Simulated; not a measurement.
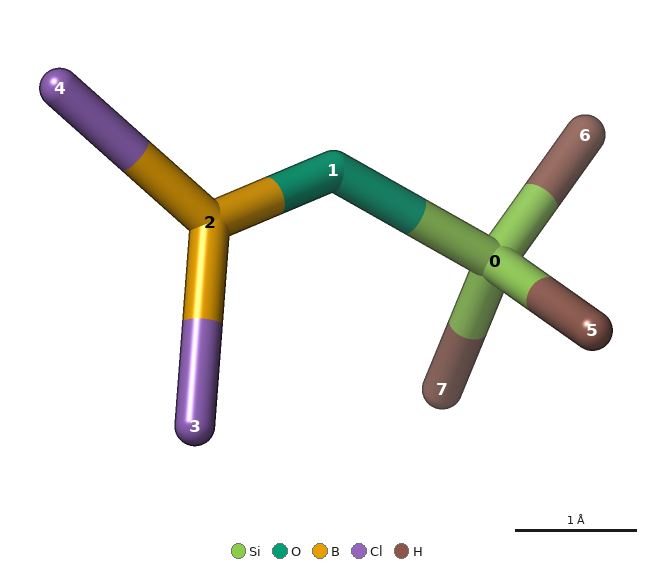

The structure as it stands in the input. Atoms are numbered from 0, in the order of the input.

The calculation was set up as follows.

```yaml
crystal:
  periodic: [false, false, false]
  atoms:
    - {symbol: Si, position_ang: [-0.132731, -0.352289, 1.203701]}
    - {symbol: O, position_ang: [0.623237, 0.386549, -0.086983]}
    - {symbol: B, position_ang: [0.327003, 0.478444, -1.382633]}
    - {symbol: Cl, position_ang: [-1.125745, -0.275086, -2.042423]}
    - {symbol: Cl, position_ang: [1.385918, 1.357759, -2.463263]}
    - {symbol: H, position_ang: [-1.480935, 0.233706, 1.385716]}
    - {symbol: H, position_ang: [0.721580, -0.077245, 2.378661]}
    - {symbol: H, position_ang: [-0.226024, -1.808938, 0.951326]}
basis:
  gaussian: {orbitals: "6-31G*"}
hamiltonian: {xc: {name: PBE}, dispersion: d3bjatm}
md: {timestep: 1 fs, n_steps: 20, ensemble: nve, temperature: 700, initial_velocities: maxwell_boltzmann, seed: 395}
```

It was started with:

```sh
dft run in.yaml --threads 4 --pin off --events-out ev --progress --plain --max-ram 10444MiB
```

Result (its end):

```
mean field -35680.09007355 eV, -1311.2191253695 hartree, gradient 2.2e-5 eV, S^2 0.000000; 1 other end points of the search recorded, 0 dependent functions left out
the calculation of the forces begins
reference -35680.09010808 eV, -1311.2191266382 hartree; 32, 32 occupied and 61, 61 virtual orbitals, 1068 factors
md step    20: t =    20.00 fs  T =   438.0 K  F+E_penalty+E_count = -35680.29460041 eV  E_kin = 0.339723 eV  conserved = -35679.95487752 eV  (27 SCF iters, 3 dispersion substeps)
Total energy: -35680.29463494 eV, -1311.2266428616 hartree
Atom 0 at    -0.102103    -0.317861     1.248313 Å, force     0.689070     1.017546     0.125901 eV/Å
Atom 1 at     0.765808     0.346195    -0.083433 Å, force    -1.649770    -0.518349    -1.337271 eV/Å
Atom 2 at     0.283214     0.453801    -1.398702 Å, force     0.637730    -0.434663     1.420004 eV/Å
Atom 3 at    -1.199219    -0.288156    -2.143906 Å, force     0.733013     0.355715     0.773670 eV/Å
Atom 4 at     1.381066     1.361651    -2.399767 Å, force     0.151408     0.368923    -0.737668 eV/Å
Atom 5 at    -1.503236     0.155790     1.164072 Å, force    -0.255582     0.028586     0.108222 eV/Å
Atom 6 at     0.647002     0.231506     2.442466 Å, force    -0.301540    -0.061505    -0.197835 eV/Å
Atom 7 at    -0.021172    -1.771435     1.318105 Å, force    -0.004330    -0.756253    -0.155023 eV/Å
Dipole moment:    -0.150470    -0.150854     0.365319 e Å
```

Self-consistency was reached.

A run of the calculation behind this (8 atoms in its input) took 19 s (wall time) on 4 threads of Arm Neoverse V2. The host was shared with other jobs. The program was a development build.
